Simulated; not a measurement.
**WC: from a guess to a relaxed structure**

Where does this trial cell of WC go when cell and atoms are let free?

Method: DFT PBE, scalar-relativistic, plane waves, PAW.

### 1 The system as given

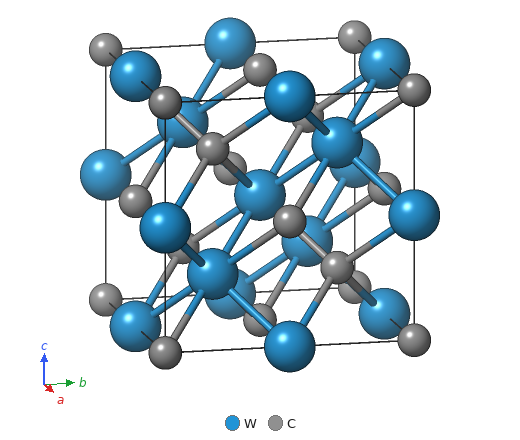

The starting structure, seen slightly off an axis (tungsten blue, carbon grey). Atoms on the faces are drawn again on the opposite ones. The cell drawn here is the conventional one.

Structure file:

```cif
data_structure
_symmetry_space_group_name_H-M 'P 1'
_symmetry_Int_Tables_number 1
_cell_length_a 4.4914
_cell_length_b 4.4914
_cell_length_c 4.4914
_cell_angle_alpha 60.000
_cell_angle_beta 60.000
_cell_angle_gamma 60.000
_cell_volume 64.07
loop_
_atom_site_label
_atom_site_type_symbol
_atom_site_fract_x
_atom_site_fract_y
_atom_site_fract_z
_atom_site_occupancy
W1 W 0.50000 0.50000 0.50000 1
W2 W 0.75000 0.75000 0.75000 1
C1 C 0.00000 0.00000 0.00000 1
C2 C 0.25000 0.25000 0.25000 1
```

The cell is invented: species swapped into a database cell of LiIn (Fd-3m, No. 227), with W on the Li sites and C on the In sites. Its size is a rough estimate.

### 2 A first look at the guess

Contents of input.yaml:

```yaml
crystal:
  lattice:
    - [0.0, 3.17592181, 3.17592181]
    - [3.17592181, 0.0, 3.17592181]
    - [3.17592181, 3.17592181, 0.0]
  atoms:
    - { symbol: W, position: [0.5, 0.5, 0.5] }
    - { symbol: W, position: [0.75, 0.75, 0.75] }
    - { symbol: C, position: [0.0, 0.0, 0.0] }
    - { symbol: C, position: [0.25, 0.25, 0.25] }
basis:
  ecutwfc: 420
kpoints:
  mp_grid: { grid: [6, 6, 6] }
hamiltonian:
  xc: pbe
scf:
  occupations: { method: gaussian, width: 0.1 }
  lower_state_search: "off"
output:
  forces: true
  stress: true
  eigenvalues: true
```

Started as:

```sh
$ dft run input.yaml --threads 1 --pin off --max-ram 2048MiB --backend cpu --events-out ev --progress --plain --runs-dir out
```

Output, cut to the lines that bear on the results:

```text
Warning: RAYON_NUM_THREADS=1 ignored (pool sized by the plan → 1); use --threads N
[...]
Pseudopotentials: kind: paw
Pseudopotential: W, paw, valence charge 14, recommended cutoff 420 eV (normal), W.paw
Pseudopotential: C, paw, valence charge 4, recommended cutoff 420 eV (normal), C.paw
Functional definition: PBE
[...]
Crystal: 4 atoms, lattice volume = 64.068 Å³
Basis set: ecut = 420 eV, 1243 PW (Γ), exchange–correlation on 64×64×64 points (8 copies of the dense FFT grid, shifted against one another)
Bands: 22, of which v1, the nominal top of the filled ones, is band 18 counted from 1 (17 counted from 0)
Symmetry: 48 space group operations
Space group: Fd-3m (ITA 227), of the structure as read, at distance tolerance 4.0e-5 Å
[...]
SCF converged after 6 iterations
Free energy (F): -21259.868364 eV
[...]
E sigma→0 (E₀):  -21259.862367 eV
Entropy (-TS):   -0.011995 eV (-2.999 meV/atom)
Fermi energy:    12.220839 eV
[...]
--- Forces (eV/Å), atoms counted from 1 ---
  atom   1  W      0.00000000    -0.00000000    -0.00000000
  atom   2  W     -0.00000000    -0.00000000     0.00000000
  atom   3  C      0.00000000    -0.00000000     0.00000000
  atom   4  C      0.00000000    -0.00000000     0.00000000
[...]
--- Stress (GPa, compression-positive) ---
      -37.277923      -0.000000       0.000000
       -0.000000     -37.277923      -0.000000
       -0.000000       0.000000     -37.277923
  P = ⅓ Tr σ = -37.2779 GPa (-372.779 kbar)
--- Band table (eV; the first three rows and the last of 16) ---
[... band rows left out ...]
[...]
```

It took 1.2 s on 1 thread of Intel Xeon Platinum 8375C at 2.90GHz (Ice Lake), shared host; peak memory 0.38 GiB.

The probe gives pressure -37.3 GPa, largest force 0.00 eV/Å, gap on this mesh none (metal). A cheap, loose relaxation comes first.

(Part 1 of 3 ends here.)
